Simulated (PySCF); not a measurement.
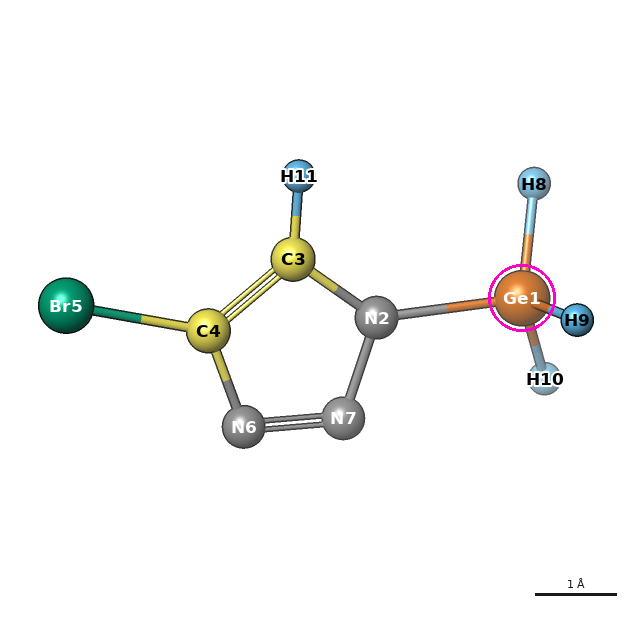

Orthographic view. Distant atoms are faded towards the background colour. The computed structure is the end point of a GFN2-xTB optimisation. No frequency run is at hand to confirm it as a minimum.

Which atoms are bonded to the circled atom?

Answer. The circled atom is Ge1; it is bonded to N2, H8, H9, H10.

Which atom is farthest from the viewer?

Answer. H10, 1.5 Å behind the mean position.

What is the shortest path along bonds from the circled atom to H11?

Answer. Ge1–N2–C3–H11, 3 bonds; through space the two are 3.33 Å apart.

Of Ge1 and H9, which is nearer the viewer?

Answer. H9; the bond to Ge1 points away from the viewer, so it looks shorter than its 1.49 Å.

Time and hardware: the calculation behind this (11 atoms in its input) took 1.9 min of wall time on one thread (processor not recorded).
